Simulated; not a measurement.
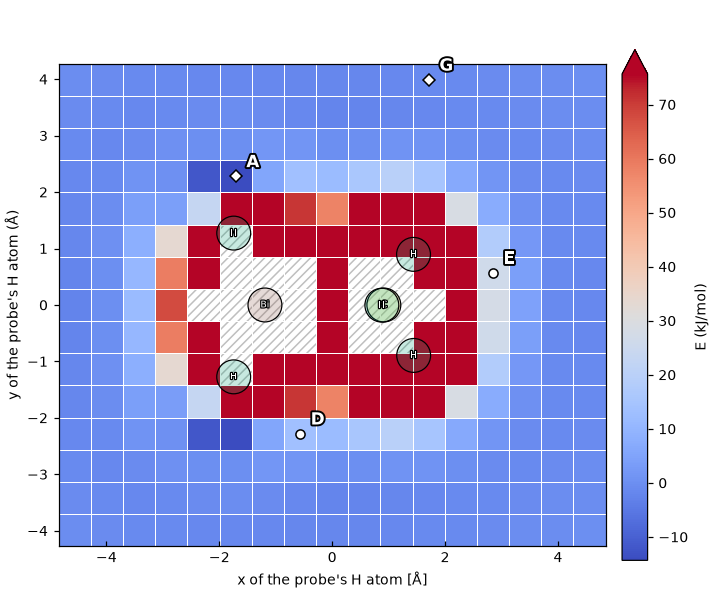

CH₅Bi with the probe H. The probe is moved over the molecule's main plane. Coordinates scanned: (1) x of the probe's H atom; (2) y of the probe's H atom. Nothing is relaxed (molecule and probe rigid). Grid: 17 × 15 points. At 19 points there is no value (left out of the scan, as a rule where atoms come close). Energies: kJ/mol, counted from molecule and probe far apart, each relaxed in its own basis (no counterpoise correction). Energies and slopes of some neighbouring points disagree (a jump in structure or state, or too coarse a mesh). Level of theory: UKS PBE0-D4/def2-SVPD.

The picture shows one coloured cell a grid point, labelled circles for the molecule's atoms, projected on the plane, one colour for all values above the top of the scale, hatched blanks where no value was computed, lettered points.

Rank the lettered points by energy, lowest first.

Answer. A (−14 kJ/mol), G (−1.3 kJ/mol), D (13 kJ/mol), E (26 kJ/mol).

The run behind this (8 atoms in its input) took 47 min on one thread of Arm Neoverse N1. Launch command: `dft run input.yaml --threads 1 --pin off --max-ram 2560MiB --backend cpu --events-out ev --progress --plain --runs-dir out`. The host was shared with other jobs. The program was a development build.
